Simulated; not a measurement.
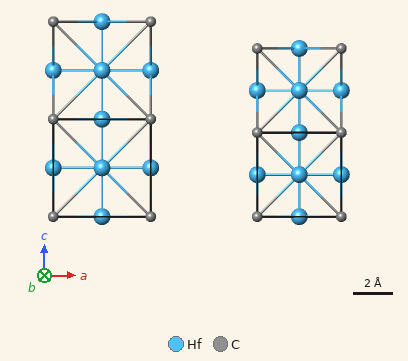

Two geometries of a crystal of Hf4C (a generated structure, set up in Pm-3m) (coarse preliminary run), drawn at one scale. One is the start of a relaxation, the other its converged end. A ball-and-stick model of the cell of the calculation, repeated 1 × 1 × 2 with one cell outlined, seen along the b axis.

Computed with DFT PBE, scalar-relativistic, plane waves, PAW. (plane-wave cutoff 420 eV; k-point mesh 4 × 4 × 4; occupations gaussian; smearing width 0.1 eV; no spin polarisation; cell and atoms relaxed; force threshold 0.04 eV/Å; at most 70 steps)

Which of the two is the end point?

Answer. The left one is the relaxed one. The atoms keep their places relative to the cell (all moves are under 0.005 Å). The volume changes by +55.8 %, with a = b = c 4.402 → 5.103 Å (+15.9 %). Some distances before and after: Hf–Hf 3.113 → 3.608 Å, C–Hf 3.113 → 3.608 Å, Hf–Hf 2.201 → 2.551 Å. The space group stays Pm-3m (No. 221). The energy falls by 1267 meV per atom in 6 accepted moves (8 points after the start). All forces vanish by symmetry, so only the cell relaxes. Pressure: 62.53 GPa at the start and 0.01 GPa at the end. At 2 points the geometry stayed and the basis and grid were re-selected for the new cell (energy shift of 35.9 meV per atom at most each time). The run took 2.7 min on 1 thread of Intel(R) Xeon(R) Processor @ 2.50GHz (Skylake/Cascade Lake), on a shared host, peak memory 0.44 GiB.
